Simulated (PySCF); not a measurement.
C$_{4}$H$_{7}$NO$_{2}$Si (SMILES Nc1occc1[SiH2]O)

```xyz
15

N     0.0363    2.0141    0.2901
C     0.6546    0.8091    0.0299
O     1.9987    0.7997   -0.0435
C     2.3651   -0.5006   -0.2216
C     1.2711   -1.2938   -0.2642
C     0.1279   -0.4541   -0.0955
Si   -1.6747   -0.9291   -0.1062
O    -2.5718    0.3098    0.4732
H    -0.9167    2.0542   -0.0386
H     0.5911    2.8186    0.0377
H     3.4153   -0.6965   -0.2983
H     1.2507   -2.3564   -0.3958
H    -2.2254   -1.0407   -1.4544
H    -1.8750   -2.1394    0.6959
H    -2.4516    0.6130    1.3693
```

Geometry: GFN2-xTB.

Method: B3LYP/def2-SVPD, SCF density, gas phase (PySCF 2.14.0).

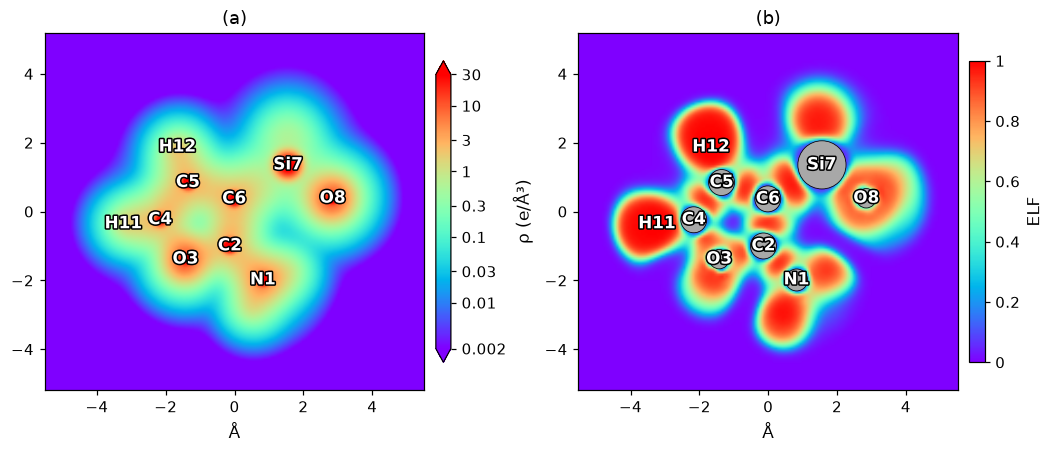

Figure 1. (a) electron density; (b) electron localisation function on the plane of atoms N1, C2 and C6. Grey discs cover the atomic cores in the ELF map.

Read the bonding off the picture.

Answer.
- The plane passes through N, C, O, Si and H nuclei.
- C–O (1.35 Å): the density is about 2.4 e/Å³ at the midpoint; the ELF peaks at about 0.90 between the atoms (a shared but strongly polarised pair).
- C–C (1.35 Å): the density is about 2.3 e/Å³ at the midpoint; the ELF peaks at about 0.95 between the atoms, as expected for a covalent bond.
- C–N (1.38 Å): the density is about 2.3 e/Å³ at the midpoint; the ELF peaks at about 0.95 between the atoms: a covalent bond.
- Si–O (1.64 Å): ρ is about 1.1 e/Å³ halfway; the ELF peaks at about 0.90 between the atoms (a shared but strongly polarised pair).
- C–Si (1.86 Å): the density is about 0.97 e/Å³ at the midpoint; the ELF peaks at about 0.95 between the atoms, as expected for a shared electron pair.
- The ELF also peaks beside O3 and O8, away from the bonds: lone-pair regions.

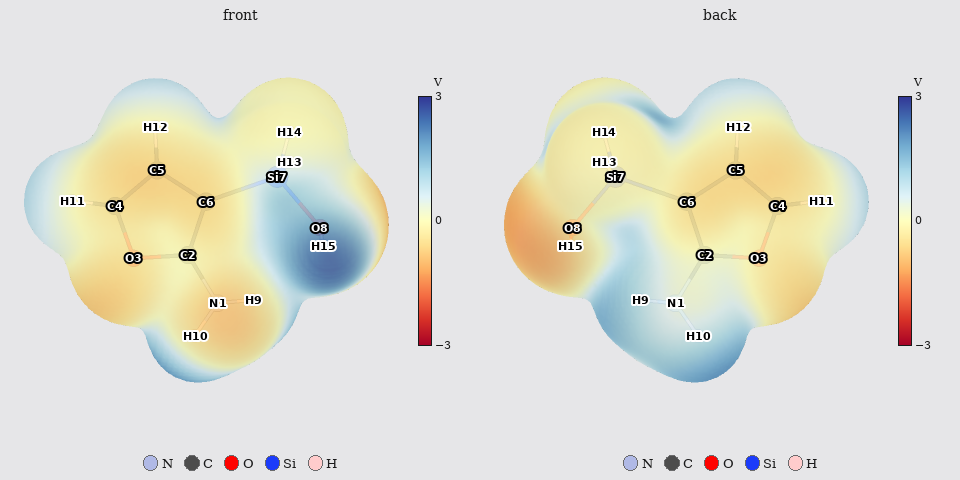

Figure 2. The molecular electrostatic potential painted on the density surface at 0.002 e/bohr³, seen from the front and from behind; red is negative and blue positive.

Which sites attract a positive test charge, and which a negative one?

Answer. A positive charge is drawn to the negative regions and a negative charge to the positive ones. The most negative region (about −1.3 V, or −30 kcal/mol for a unit charge) lies over O8, the most positive (about +2.4 V, or +55 kcal/mol for a unit charge) over H15. O8 is a likely acceptor of a hydrogen bond.

How polar is the molecule by this calculation?

Answer. Its dipole moment is 1.02 D.

The TDDFT B3LYP/def2-SVPD run behind this (15 atoms in its input) took 90 s of wall time on one thread of Arm Neoverse N1, with a peak memory of 0.9 GiB. The host was shared with other jobs, which can slow a run.
